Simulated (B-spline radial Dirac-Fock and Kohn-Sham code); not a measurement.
Atomic Ra, N3 (4p3/2) edge at 879.0 eV. Level of theory: first Born approximation, a Dirac–Hartree–Slater potential with a Latter tail, continuum alone (no white lines); calculated with a B-spline radial code.

Predict the main features of the following plot. The generalised oscillator strength of one subshell against momentum transfer, at the energies in the key.

At 50 eV above the edge the optical limit (small q) is 1.53 keV⁻¹; the strength is flat at small q (the dipole region) and has dropped to half near q ≈ 7.3 bohr⁻¹. At 10 eV above the edge the optical limit is 1.59 keV⁻¹.

The computed plot:

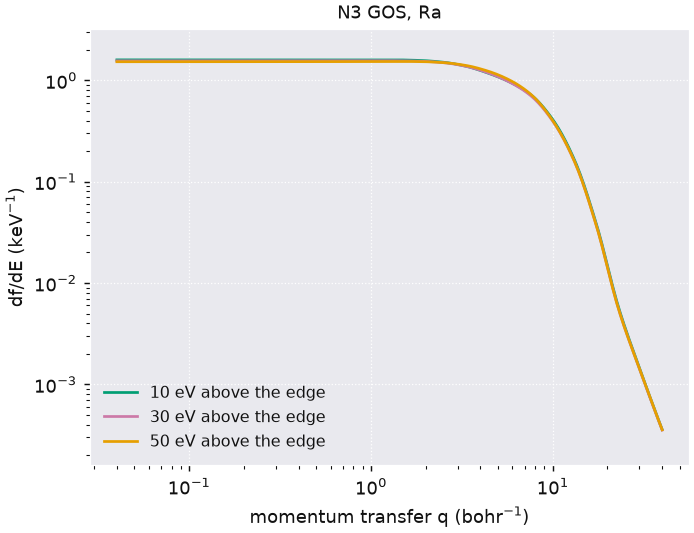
